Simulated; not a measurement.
A series of calculations on AlBH$_{5}$O$_{2}$F

**1. Relaxation**

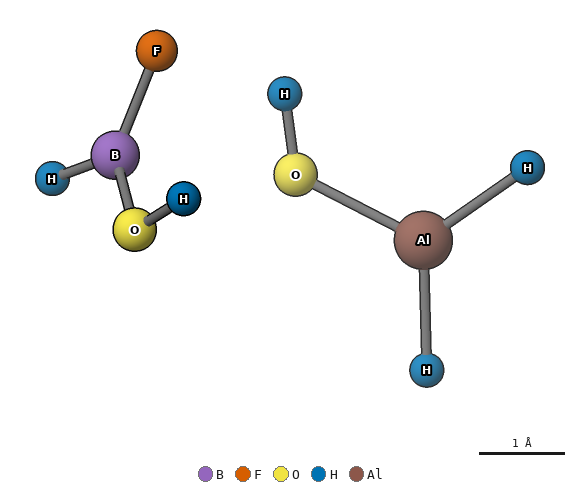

This is the input geometry for a relaxation of AlBH₅O₂F. Style: ball-and-stick. Shown at a tilt.

The run was meant to prepare an end point of a later path (reaction) calculation, from a guessed geometry; whether the relaxed structure still is that end point isn't judged here.

These are results of RKS r2SCAN-D4/def2-SVP, not measurements.

Input file:
```yaml
crystal:
  periodic: [false, false, false]
  atoms:
    - { symbol: B, position_ang: [-0.074564, -0.229707, -0.429529] }
    - { symbol: F, position_ang: [-0.394458, -1.027531, 0.594794] }
    - { symbol: O, position_ang: [1.211708, -0.127512, -0.81922] }
    - { symbol: H, position_ang: [1.804456, -0.629139, -0.242273] }
    - { symbol: H, position_ang: [-0.944646, 0.288738, -1.070972] }
    - { symbol: O, position_ang: [-0.219294, 1.512214, 1.507715] }
    - { symbol: Al, position_ang: [0.919735, 2.443182, 2.390537] }
    - { symbol: H, position_ang: [1.398522, 1.90256, 3.803705] }
    - { symbol: H, position_ang: [1.422194, 3.772783, 1.70893] }
    - { symbol: H, position_ang: [-0.602853, 0.674812, 1.849213] }
basis:
  gaussian: { orbitals: def2-SVP }
hamiltonian:
  xc: r2scan
  dispersion: d4
relax:
  f_tol: 0.03
  max_steps: 50
output:
  orbitals: {}
```

Launched with:
```bash
dft run input.yaml --threads 4 --pin off --max-ram 5120MiB --backend cpu --events-out ev --progress --plain --runs-dir out
```

### Where does the relaxation end?

The largest move after the best rigid fit is that of O3, 1.30 Å. By element the largest moves are O 1.30 Å, H 1.08 Å, Al 0.97 Å, B 0.75 Å, F 0.22 Å. Some distances before and after: O3–Al7 4.123 → 1.882 Å, B1–Al7 4.011 → 2.552 Å, B1–O6 2.609 → 1.545 Å, B1–O3 1.348 → 1.545 Å. New bonds form, among them: B1–O6 (2.61 → 1.55 Å), O3–Al7 (4.12 → 1.88 Å). Bond angles that change, for instance: F2–B1–O3 119.7° → 109.5°, O3–B1–H5 120.3° → 113.1°, Al7–O6–H10 122.9° → 129.9°. Over 18 geometry steps the energy falls by 31.4 kcal/mol. Largest force component: 0.77 eV/Å at the start, 0.026 eV/Å at the end.

Step by step:

| step | E − E(0), kcal/mol | largest force component, eV/Å |
| --- | --- | --- |
| 0 | 0.00 | 0.7743 |
| 1 | -0.34 | 0.2632 |
| 2 | -0.48 | 0.1994 |
| 3 | -0.53 | 0.3199 |
| 4 | -0.78 | 0.2751 |
| 5 | -1.11 | 0.3803 |
| 6 | -1.60 | 0.9217 |
| 7 | -3.68 | 0.8380 |
| 8 | -8.45 | 1.2710 |
| 9 | -17.48 | 0.9062 |
| 10 | -25.95 | 1.6353 |
| 11 | -27.68 | 1.1811 |
| 12 | -28.81 | 1.0433 |
| 13 | -30.22 | 0.2648 |
| 14 | -30.74 | 0.2922 |
| 15 | -30.77 | 0.8128 |
| 16 | -31.33 | 0.1806 |
| 17 | -31.37 | 0.1535 |
| 18 | -31.40 | 0.0264 |

Final geometry:

```xyz
10

B    -0.1420    0.1881    0.1883
F    -0.2311   -1.0620    0.7409
O     1.3306    0.6566    0.2091
H     1.9646   -0.0541    0.0535
H    -0.6702    0.3271   -0.8958
O    -0.5963    1.2421    1.2232
Al    1.1366    1.8219    1.6744
H     1.6586    1.1944    3.0337
H     1.3845    3.3296    1.2745
H    -1.3146    0.9367    1.7911
```

The end point in the same view:

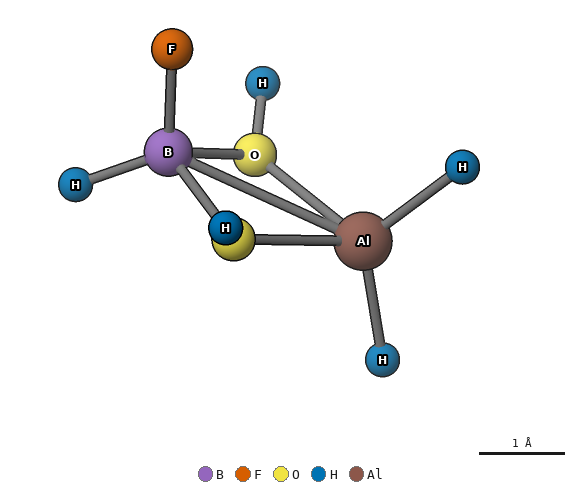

**2. Relaxation**

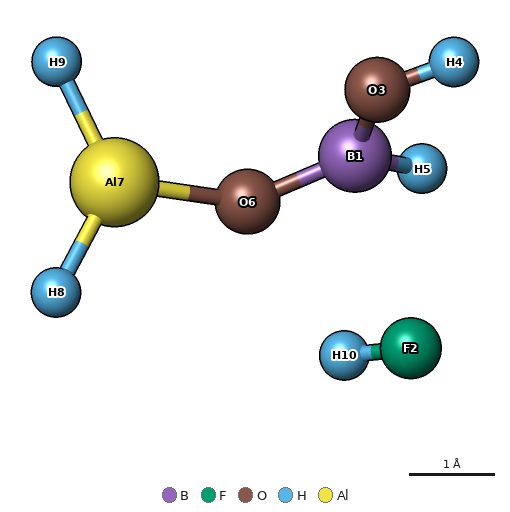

AlBH₅O₂F, before the relaxation. A ball-and-stick model, seen face on.

The run was meant to prepare an end point of a later path (reaction) calculation, from a guessed geometry; whether the relaxed structure still is that end point isn't judged here.

These are results of RKS r2SCAN-D4/def2-SVP, not measurements.

Input file:
```yaml
crystal:
  periodic: [false, false, false]
  atoms:
    - { symbol: B, position_ang: [0.09847, 0.546087, -0.009002] }
    - { symbol: F, position_ang: [-0.249575, -1.350819, 1.621508] }
    - { symbol: O, position_ang: [1.358439, 0.278766, -0.45361] }
    - { symbol: H, position_ang: [1.363705, -0.305531, -1.220876] }
    - { symbol: H, position_ang: [-0.890619, 0.177745, -0.598525] }
    - { symbol: O, position_ang: [-0.019998, 1.360727, 1.104756] }
    - { symbol: Al, position_ang: [0.915261, 2.48709, 2.008632] }
    - { symbol: H, position_ang: [0.954766, 2.236104, 3.571997] }
    - { symbol: H, position_ang: [1.575279, 3.723177, 1.270453] }
    - { symbol: H, position_ang: [-0.584928, -0.572946, 1.997567] }
basis:
  gaussian: { orbitals: def2-SVP }
hamiltonian:
  xc: r2scan
  dispersion: d4
relax:
  f_tol: 0.03
  max_steps: 50
output:
  orbitals: {}
```

Launched with:
```bash
dft run input.yaml --threads 4 --pin off --max-ram 5120MiB --backend cpu --events-out ev --progress --plain --runs-dir out
```

What does the optimiser find from here?

Answer. The atom that moves furthest after the best rigid fit is H8 (1.30 Å). Largest moves by element: H 1.30 Å, O 0.70 Å, Al 0.64 Å, F 0.59 Å, B 0.20 Å. Near-neighbour distances that change, for instance: O3–Al7 3.337 → 2.013 Å, B1–Al7 2.916 → 2.383 Å, O6–Al7 1.721 → 1.843 Å, B1–O3 1.363 → 1.432 Å. New bonds form, among them: O3–Al7 (3.34 → 2.01 Å). Bond angles that change, for instance: B1–O6–Al7 139.6° → 95.8°, H5–B1–O6 120.1° → 130.8°, B1–O3–H4 112.6° → 123.0°. Among other motions, torsion angles change about O6–Al7 by about 35°. After 22 accepted moves (24 points after the start) the energy has fallen by 40.7 kJ/mol. The largest force component goes from 0.63 to 0.021 eV/Å. The line search rejected the trial steps at points 12, 21 of the run, counted from 0. The forces were under the threshold at step 7 (counted from 0), but the run went on from there.

Step by step:

```tsv
step	E − E(0), kJ/mol	largest force component, eV/Å	note
0	0.00	0.6279	
1	-2.84	1.6114	
2	-6.27	1.5023	
3	-8.12	0.6760	
4	-9.52	0.4248	
5	-9.90	0.2921	
6	-10.42	0.1615	
7	-10.52	0.0210	
8	-10.59	0.0694	
9	-10.78	0.0563	
10	-10.88	0.1011	
11	-11.06	0.2285	
12	-10.98	0.3652	rejected
13	-11.40	0.0935	
14	-11.88	0.0770	
15	-13.14	0.1625	
16	-16.15	0.2764	
17	-22.16	0.3297	
18	-30.17	0.5201	
19	-37.46	0.6205	
20	-38.09	0.5933	
21	-38.07	0.7030	rejected
22	-40.64	0.0867	
23	-40.72	0.0436	
24	-40.74	0.0208
```

The structure at the end:

```xyz
10

B    -0.0966    0.5843    0.0394
F    -0.4870   -1.0938    2.0969
O     1.3150    0.8171   -0.0083
H     1.8979    0.3842   -0.6436
H    -0.6447   -0.1109   -0.7709
O    -0.5894    1.2847    1.0627
Al    1.0195    2.0244    1.5751
H     1.6669    1.3988    2.8732
H     1.2565    3.5109    1.0884
H    -0.8172   -0.2193    1.9801
```

After the run, drawn alike:

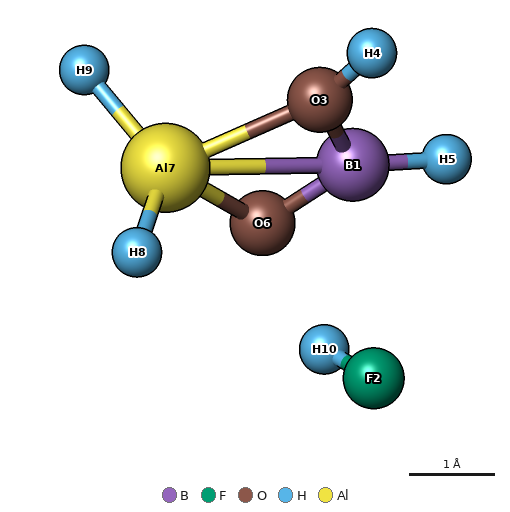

Limits of the set-up: the start holds two separate molecules, 2.2 Å apart at their closest, whose relative position is a soft coordinate.

**3. Path**

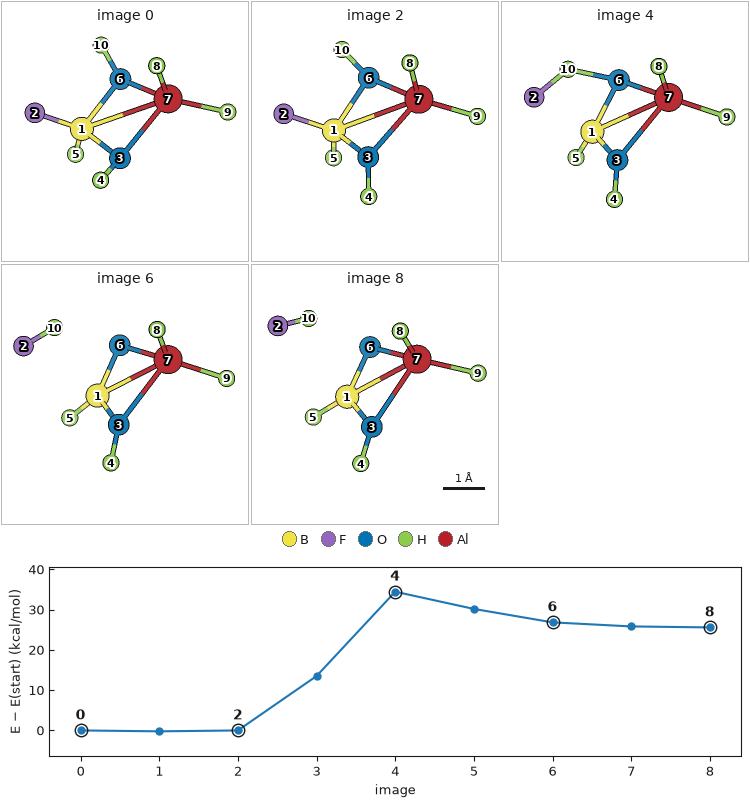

A nudged-elastic-band calculation for AlBH₅O₂F. Images are numbered from 0 (start) to 8 (end). Style: ball-and-stick. Shown at a tilt.

The calculation used an electronic-structure code, RKS r2SCAN-D4/def2-SVP. Run with 7 movable images; climbing image; force threshold 0.05 eV/Å; iteration limit 60; starting path through a guess of the saddle point.

> Describe the mechanism and the energy profile.

Breaking: B1–F2 (1.37 → 1.76 at the top → 2.68 Å), O6–H10 (0.97 → 1.34 at the top → 1.78 Å). Forming: F2–H10 (2.50 → 1.09 at the top → 0.94 Å). Forward barrier 34.5 kcal/mol, backward barrier 8.9 kcal/mol, with image 4 at the top; the reaction energy is +25.6 kcal/mol. Image 1 lies below both ends, at −0.2 kcal/mol, which points to an intermediate minimum that so few images don't resolve. The band is converged.

Cost: 4.1 min on 4 threads of Arm Neoverse V2 (shared host), peak memory 0.16 GiB.
